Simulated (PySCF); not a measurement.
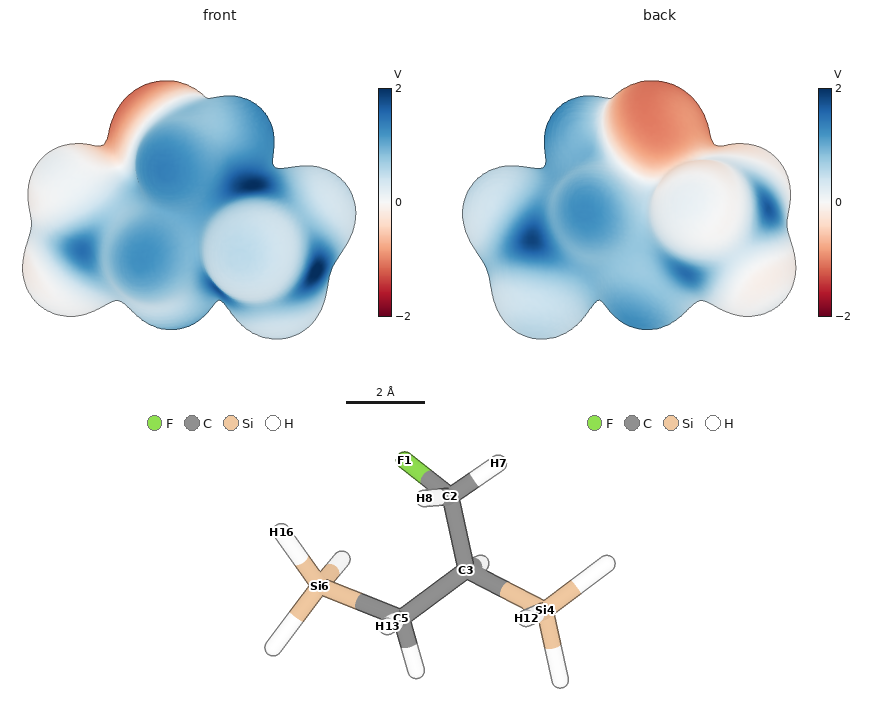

Figure 1: C3H11FSi2. The molecular electrostatic potential painted on the density surface at 0.004 e/bohr³, seen from the front and from behind; red is negative and blue positive. The bare structure is drawn below in the same view.

Geometry: GFN2-xTB.

Method: PySCF 2.14.0, PBE0/def2-SVPD, SCF density, gas phase.

```xyz
17

F     0.5896   -2.0739   -0.4184
C    -0.4662   -1.4794    0.2435
C    -0.5324    0.0037   -0.0583
Si   -2.2018    0.7261    0.5234
C     0.6399    0.7591    0.5732
Si    2.3758    0.1827    0.0207
H    -1.3649   -2.0072   -0.0924
H    -0.3054   -1.6672    1.3098
H    -0.4582    0.1086   -1.1465
H    -2.2403    2.1418    0.1610
H    -3.3012    0.0051   -0.1202
H    -2.3027    0.5774    1.9764
H     0.5641    0.6913    1.6614
H     0.5345    1.8182    0.3277
H     3.3043    1.2674    0.3640
H     2.7825   -1.0212    0.7402
H     2.3755   -0.0205   -1.4261
```

**Which sites attract a positive test charge, and which a negative one?**

A positive charge is drawn to the negative regions and a negative charge to the positive ones. The most negative region (about −1.1 V) lies over F1, the most positive (about +1.9 V) over Si4.

The TDDFT PBE0/def2-SVPD run behind this (17 atoms in its input) took 33 s on one thread of Intel Xeon 6975P-C, with a peak memory of 0.85 GiB. The host was shared, so the time is rough.
